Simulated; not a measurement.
**Geometry relaxation of ZrSiH4F4 (part 1 of 2)**

- system: ZrSiH4F4
- method: RKS r2SCAN-D4/def2-SVP

The input holds or restrains some coordinates. It belongs to a series of runs on one base structure; here: pulled along the bonds that form and break, towards end B.

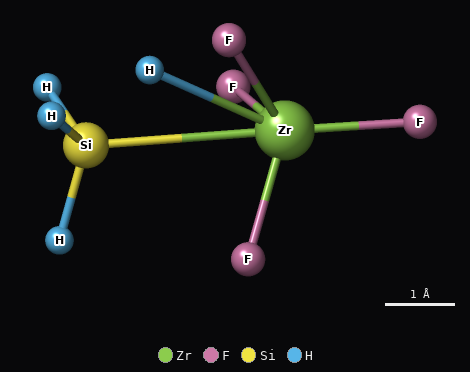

*The structure as given in the input (ball-and-stick view, seen at a tilt). Sticks mark near contacts.*

Bond lengths as drawn: F–Zr 1.98 to 2.33 Å, H–Si 1.46 Å, H–Zr 2.53 Å and Si–Zr 2.91 Å.

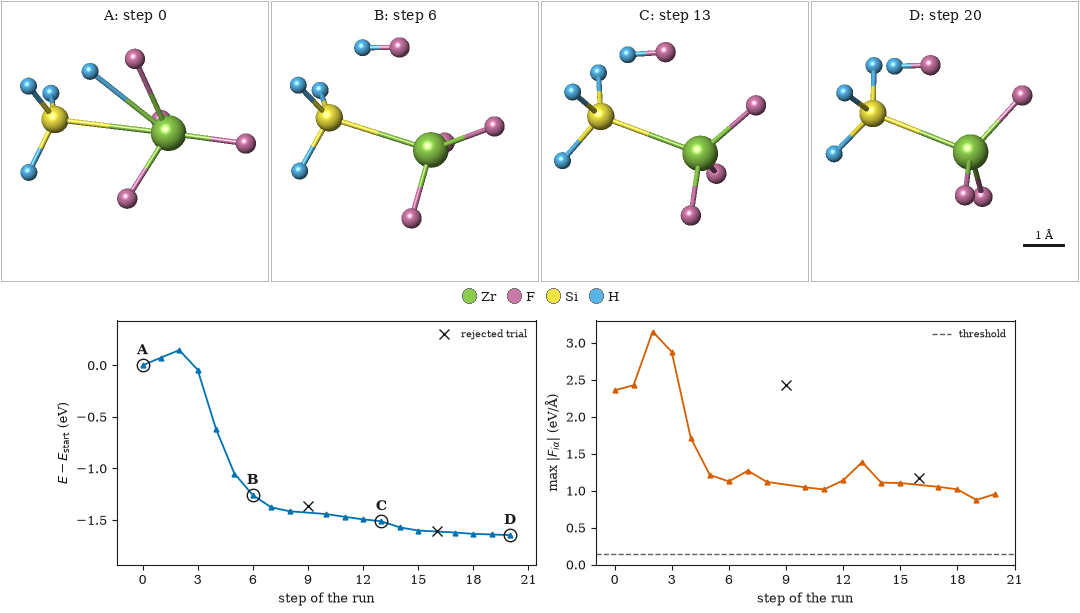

*Frames of the restrained relaxation (ball-and-stick view, seen at a tilt) above the curves, on which the letters mark them (the first geometry is step 0 here and step 1 in the log).*

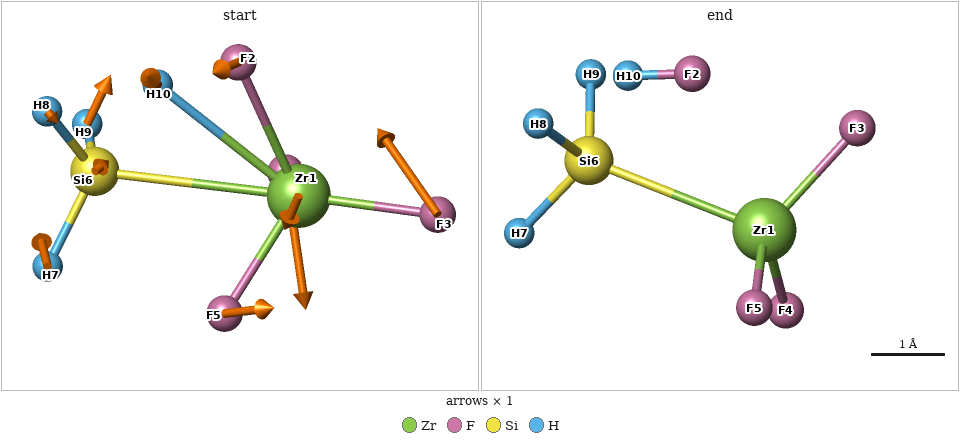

*Before (left) and after (right) the restrained relaxation, at one scale (ball-and-stick view, seen at a tilt). The orange arrows give the displacements, at true length.*

Over 20 geometry steps the energy falls by 1.646 eV. The largest force component goes from 2.4 to 0.96 eV/Å. The line search rejected the trial steps at points 9, 16 (counted from 0) and went back. The atom that moves furthest after the best rigid fit is F4 (1.91 Å). By element the largest moves are F 1.91 Å, H 0.89 Å, Zr 0.65 Å, Si 0.33 Å. Among the contacts that change: Zr1–H10 2.529 → 3.365 Å, Zr1–F2 2.330 → 3.166 Å, F2–H10 1.308 → 0.930 Å, Zr1–Si6 2.910 → 2.646 Å. New bonds form: F2–H10 (1.31 → 0.93 Å). Bonds break: Zr1–F2 (2.33 → 3.17 Å). Among the angles that change: F3–Zr1–Si6 178.9° → 110.3°, F5–Zr1–Si6 70.0° → 107.3°, F4–Zr1–Si6 70.0° → 101.4°. (Atoms are counted from 1 in the order of the input.)

These pictures come from the run below.

Input
```yaml
crystal:
  periodic: [false, false, false]
  atoms:
    - { symbol: Zr, position_ang: [0.0, 0.0, 0.0] }
    - { symbol: F, position_ang: [0.0, 0.0, 2.33] }
    - { symbol: F, position_ang: [1.8671, 0.0, -0.6593] }
    - { symbol: F, position_ang: [-0.9326, 1.6157, -0.6593] }
    - { symbol: F, position_ang: [-0.9326, -1.6157, -0.6593] }
    - { symbol: Si, position_ang: [-2.7615, 0.0, 0.9176] }
    - { symbol: H, position_ang: [-3.5495, -0.9102, 0.0916] }
    - { symbol: H, position_ang: [-2.8127, -0.4389, 2.3091] }
    - { symbol: H, position_ang: [-3.3098, 1.3491, 0.813] }
    - { symbol: H, position_ang: [-1.2985, 0.0, 2.1702] }
basis:
  gaussian: { orbitals: def2-SVP }
hamiltonian:
  xc: r2scan
  dispersion: d4
relax:
  f_tol: 0.15
  max_steps: 25
  restrain:
    - { distance: [0, 5], at: 2.61, k: 30.0 }
    - { distance: [9, 1], at: 0.92, k: 30.0 }
    - { distance: [0, 1], at: 3.18, k: 30.0 }
    - { distance: [9, 5], at: 2.66, k: 30.0 }
```

Run as:
```bash
dft run input.yaml --threads 4 --pin off --max-ram 5120MiB --backend cpu --events-out ev --progress --plain --runs-dir out
```

Log
```
The last accepted step is kept in [file] (removed where the run ends without a failure and the disk answers)
Engine: dft, aarch64-unknown-linux-gnu
Functional definition: r2SCAN
  parameter k0 = 0.174
  parameter k1 = 0.065
  parameter a1 = 4.9479
  exchange = r2scan_x(k0 = k0, k1 = k1, a1 = a1)
  correlation = r2scan_c
1298 factors; their error is unknown
mean field evaluation 1: about -20071.9930 eV, gradient 6.7e1 eV
mean field evaluation 2: about -19919.1404 eV, gradient 3.0e2 eV
mean field evaluation 4: about -20078.6526 eV, gradient 2.8e1 eV
mean field evaluation 8: about -20080.0797 eV, gradient 3.1e-1 eV
mean field evaluation 16: about -20080.0074 eV, gradient 1.1e-3 eV
mean field -20080.00741807 eV, -737.9266618961 hartree, gradient 4.3e-5 eV, S^2 0.000000; 0 other end points of the search recorded, 0 dependent functions left out
the calculation of the forces begins
reference -20080.00744820 eV, -737.9266630036 hartree; 33, 33 occupied and 92, 92 virtual orbitals, 1298 factors
relax step   1: F+E_penalty+E_count = -20080.06023341 eV  Δ(F+E_penalty+E_count) = +0.000e0 eV  max|allowed force component| = 2.358e0 eV/Å  E_restraint = 22.53066666 eV  max|allowed force component, restraints' pulls added| = 2.926e1 eV/Å  Δτ_max = 0.0000 Å  (31 SCF iters, accepted)
  distance Zr 0 - Si 5 = 2.9100 Å
  distance H 9 - F 1 = 1.3083 Å
  distance Zr 0 - F 1 = 2.3300 Å
  distance H 9 - Si 5 = 1.9260 Å
these checks for a lower state are left out or cut short: starts, cluster_reference, orbital_swaps, neighbouring_geometries, increment
1298 factors; their error is unknown
mean field -20079.93416603 eV, -737.9239699334 hartree, gradient 1.2e-5 eV, S^2 0.000000; 0 other end points of the search recorded, 0 dependent functions left out
[... from here on the field's lines of each further geometry are left out, up to the last ...]
relax step   2: F+E_penalty+E_count = -20079.98652919 eV  Δ(F+E_penalty+E_count) = +7.370e-2 eV  max|allowed force component| = 2.427e0 eV/Å  E_restraint = 9.18862578 eV  max|allowed force component, restraints' pulls added| = 1.885e1 eV/Å  Δτ_max = 0.1947 Å  (38 SCF iters, accepted)
relax step   3: F+E_penalty+E_count = -20079.91295966 eV  Δ(F+E_penalty+E_count) = +7.357e-2 eV  max|allowed force component| = 3.152e0 eV/Å  E_restraint = 2.45259831 eV  max|allowed force component, restraints' pulls added| = 7.367e0 eV/Å  Δτ_max = 0.1947 Å  (40 SCF iters, accepted)
relax step   4: F+E_penalty+E_count = -20080.10367449 eV  Δ(F+E_penalty+E_count) = -1.907e-1 eV  max|allowed force component| = 2.879e0 eV/Å  E_restraint = 0.31911948 eV  max|allowed force component, restraints' pulls added| = 3.416e0 eV/Å  Δτ_max = 0.1903 Å  (39 SCF iters, accepted)
relax step   5: F+E_penalty+E_count = -20080.67769045 eV  Δ(F+E_penalty+E_count) = -5.740e-1 eV  max|allowed force component| = 1.715e0 eV/Å  E_restraint = 0.07914745 eV  max|allowed force component, restraints' pulls added| = 3.258e0 eV/Å  Δτ_max = 0.1948 Å  (37 SCF iters, accepted)
relax step   6: F+E_penalty+E_count = -20081.10891600 eV  Δ(F+E_penalty+E_count) = -4.312e-1 eV  max|allowed force component| = 1.215e0 eV/Å  E_restraint = 0.05589556 eV  max|allowed force component, restraints' pulls added| = 1.693e0 eV/Å  Δτ_max = 0.1999 Å  (38 SCF iters, accepted)
relax step   7: F+E_penalty+E_count = -20081.31760307 eV  Δ(F+E_penalty+E_count) = -2.087e-1 eV  max|allowed force component| = 1.126e0 eV/Å  E_restraint = 0.03136844 eV  max|allowed force component, restraints' pulls added| = 6.954e-1 eV/Å  Δτ_max = 0.2000 Å  (37 SCF iters, accepted)
relax step   8: F+E_penalty+E_count = -20081.43628012 eV  Δ(F+E_penalty+E_count) = -1.187e-1 eV  max|allowed force component| = 1.271e0 eV/Å  E_restraint = 0.02155819 eV  max|allowed force component, restraints' pulls added| = 4.662e-1 eV/Å  Δτ_max = 0.1999 Å  (37 SCF iters, accepted)
relax step   9: F+E_penalty+E_count = -20081.47466341 eV  Δ(F+E_penalty+E_count) = -3.838e-2 eV  max|allowed force component| = 1.119e0 eV/Å  E_restraint = 0.02495635 eV  max|allowed force component, restraints' pulls added| = 9.923e-1 eV/Å  Δτ_max = 0.1945 Å  (36 SCF iters, accepted)
relax step  10: F+E_penalty+E_count = -20081.42196920 eV  Δ(F+E_penalty+E_count) = +5.269e-2 eV  max|allowed force component| = 2.424e0 eV/Å  E_restraint = 0.09698765 eV  max|allowed force component, restraints' pulls added| = 4.348e0 eV/Å  Δτ_max = 0.1932 Å  (36 SCF iters, rejected (line search))
relax step  11: F+E_penalty+E_count = -20081.50175794 eV  Δ(F+E_penalty+E_count) = -2.709e-2 eV  max|allowed force component| = 1.047e0 eV/Å  E_restraint = 0.02389462 eV  max|allowed force component, restraints' pulls added| = 6.298e-1 eV/Å  Δτ_max = 0.0965 Å  (30 SCF iters, accepted)
relax step  12: F+E_penalty+E_count = -20081.52877078 eV  Δ(F+E_penalty+E_count) = -2.701e-2 eV  max|allowed force component| = 1.018e0 eV/Å  E_restraint = 0.02347257 eV  max|allowed force component, restraints' pulls added| = 2.559e-1 eV/Å  Δτ_max = 0.0999 Å  (29 SCF iters, accepted)
relax step  13: F+E_penalty+E_count = -20081.55297865 eV  Δ(F+E_penalty+E_count) = -2.421e-2 eV  max|allowed force component| = 1.140e0 eV/Å  E_restraint = 0.02373806 eV  max|allowed force component, restraints' pulls added| = 2.082e-1 eV/Å  Δτ_max = 0.1467 Å  (36 SCF iters, accepted)
relax step  14: F+E_penalty+E_count = -20081.57183136 eV  Δ(F+E_penalty+E_count) = -1.885e-2 eV  max|allowed force component| = 1.387e0 eV/Å  E_restraint = 0.02943811 eV  max|allowed force component, restraints' pulls added| = 7.548e-1 eV/Å  Δτ_max = 0.1950 Å  (37 SCF iters, accepted)
relax step  15: F+E_penalty+E_count = -20081.63084875 eV  Δ(F+E_penalty+E_count) = -5.902e-2 eV  max|allowed force component| = 1.109e0 eV/Å  E_restraint = 0.02387715 eV  max|allowed force component, restraints' pulls added| = 3.323e-1 eV/Å  Δτ_max = 0.1994 Å  (37 SCF iters, accepted)
relax step  16: F+E_penalty+E_count = -20081.66112443 eV  Δ(F+E_penalty+E_count) = -3.028e-2 eV  max|allowed force component| = 1.105e0 eV/Å  E_restraint = 0.02398691 eV  max|allowed force component, restraints' pulls added| = 3.738e-1 eV/Å  Δτ_max = 0.1506 Å  (37 SCF iters, accepted)
relax step  17: F+E_penalty+E_count = -20081.66567039 eV  Δ(F+E_penalty+E_count) = -4.546e-3 eV  max|allowed force component| = 1.167e0 eV/Å  E_restraint = 0.04515893 eV  max|allowed force component, restraints' pulls added| = 2.296e0 eV/Å  Δτ_max = 0.1975 Å  (35 SCF iters, rejected (line search))
relax step  18: F+E_penalty+E_count = -20081.68056511 eV  Δ(F+E_penalty+E_count) = -1.944e-2 eV  max|allowed force component| = 1.053e0 eV/Å  E_restraint = 0.02388055 eV  max|allowed force component, restraints' pulls added| = 2.566e-1 eV/Å  Δτ_max = 0.0988 Å  (30 SCF iters, accepted)
relax step  19: F+E_penalty+E_count = -20081.69388326 eV  Δ(F+E_penalty+E_count) = -1.332e-2 eV  max|allowed force component| = 1.019e0 eV/Å  E_restraint = 0.02355264 eV  max|allowed force component, restraints' pulls added| = 1.769e-1 eV/Å  Δτ_max = 0.1000 Å  (30 SCF iters, accepted)
relax step  20: F+E_penalty+E_count = -20081.69947084 eV  Δ(F+E_penalty+E_count) = -5.588e-3 eV  max|allowed force component| = 8.758e-1 eV/Å  E_restraint = 0.02338629 eV  max|allowed force component, restraints' pulls added| = 1.910e-1 eV/Å  Δτ_max = 0.0759 Å  (30 SCF iters, accepted)
the calculation of the forces begins
reference -20081.65493139 eV, -737.9872068941 hartree; 33, 33 occupied and 92, 92 virtual orbitals, 1298 factors
```

A run of the r2SCAN-D4/def2-SVP relaxation behind this (10 atoms in its input) needed 85 s on 4 threads of Arm Neoverse V1, with a peak memory of 0.22 GiB. The host was shared with other jobs. The program was a development build.
